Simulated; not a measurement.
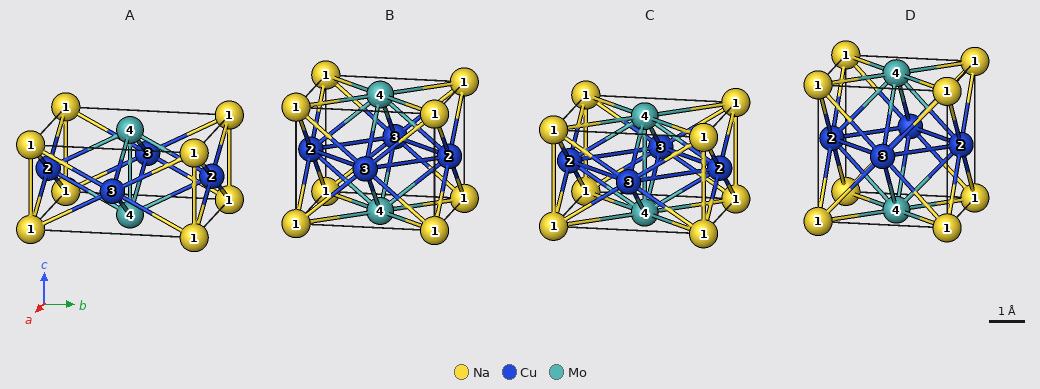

4 geometries from one relaxation of solid NaCu2Mo (a generated structure, set up in P4/mmm), in shuffled order. The picture is a ball-and-stick view of the cell of the calculation, seen slightly off an axis.

Computed with DFT PBE, scalar-relativistic, plane waves, PAW. (plane-wave cutoff 420 eV; k-point mesh 12 × 12 × 12; occupations gaussian; smearing width 0.1 eV; no spin polarisation; cell and atoms relaxed; force threshold 0.01 eV/Å; at most 80 steps)

**Put them in the order of the run, from the start to the converged end.**

D, B, C, A. They are steps 0, 3, 6, 17, at +558 meV per atom, +409 meV per atom, +203 meV per atom relative to the last. The atoms keep their places relative to the cell (all moves are under 0.005 Å). The volume changes by −0.5 %, with a = b 3.851 → 4.881 Å (+26.8 %), c 4.096 → 2.538 Å (−38.0 %). Near-neighbour distances that change, for instance: Na1–Na1 4.096 → 2.538 Å, Cu2–Cu2 4.096 → 2.538 Å, Mo4–Mo4 4.096 → 2.538 Å, Cu2–Cu3 2.723 → 3.452 Å. The space group stays P4/mmm (No. 123). The energy falls by 558 meV per atom in 14 accepted moves (17 points after the start). All forces vanish by symmetry, so only the cell relaxes. The pressure goes from −0.65 to 0.03 GPa. The line search rejected the trial step at point 8 of the run, counted from 0. At 2 points the geometry stayed and the basis and grid were re-selected for the new cell (energy shift of 69.1 meV per atom at most each time).

Timing: the PBE cell relaxation behind this (4 atoms in its input) needed 3.2 min (wall time) on one thread of AMD EPYC 9R45 (Zen 5), with a peak memory of 0.66 GiB. Command: `dft run input.yaml --threads 1 --pin off --max-ram 2048MiB --backend cpu --events-out ev --progress --plain --runs-dir out`. The host was shared, so the time is rough. The program was a development build.
